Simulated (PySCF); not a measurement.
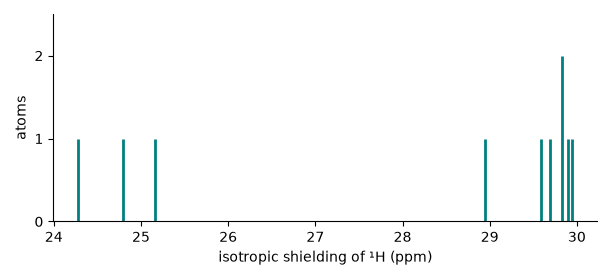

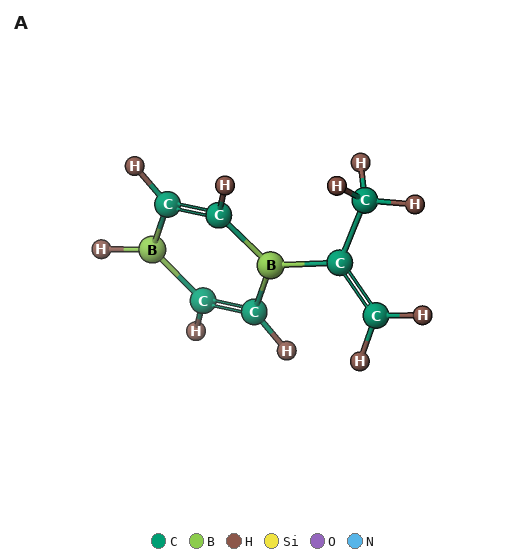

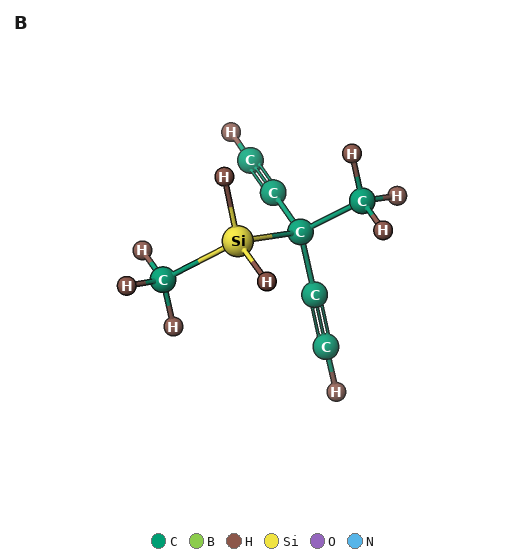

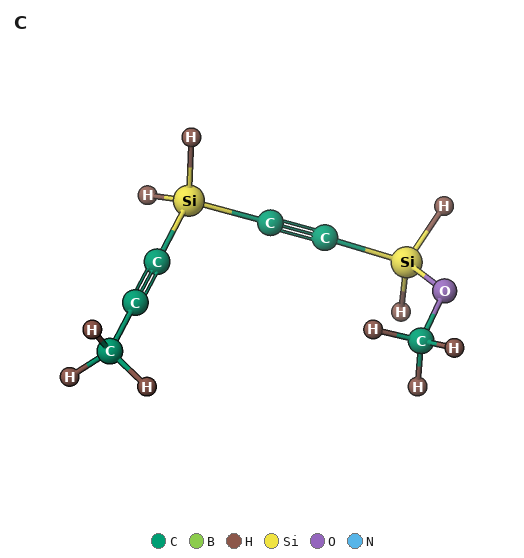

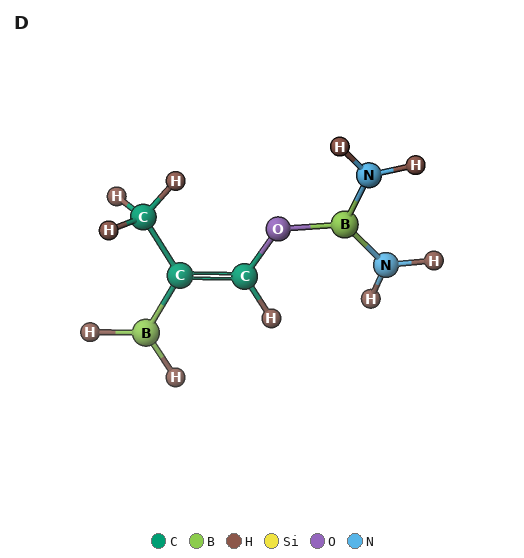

The sticks are computed shieldings of one of the molecules, for one fixed geometry (GFN2-xTB) with near-equal lines merged to their mean. Low shielding means a high chemical shift. Method: GIAO PBE0/pcSseg-1 NMR shielding, non-relativistic, gas phase (PySCF 2.14.0).

Which molecule gives this pattern?

D, `B/C(C)=C/OB(N)N`. Its 10 H atoms give lines at 24.28, 24.80, 25.16, 28.95, 29.59, 29.69, 29.83 (2 atoms), 29.90, 29.95 ppm.

The geometry is semi-empirical. Around B, Si such bond lengths and angles can be off by a tenth of an ångström or more and by several degrees, and values that hang on the shape move with them.

Timing: 4 timed runs behind this (PBE0/pcSseg-1 NMR shielding; inputs of 18 to 19 atoms) took 48 to 72 s of wall time each, on one thread of Arm Neoverse N1. The hosts were shared with other jobs, which can slow a run.
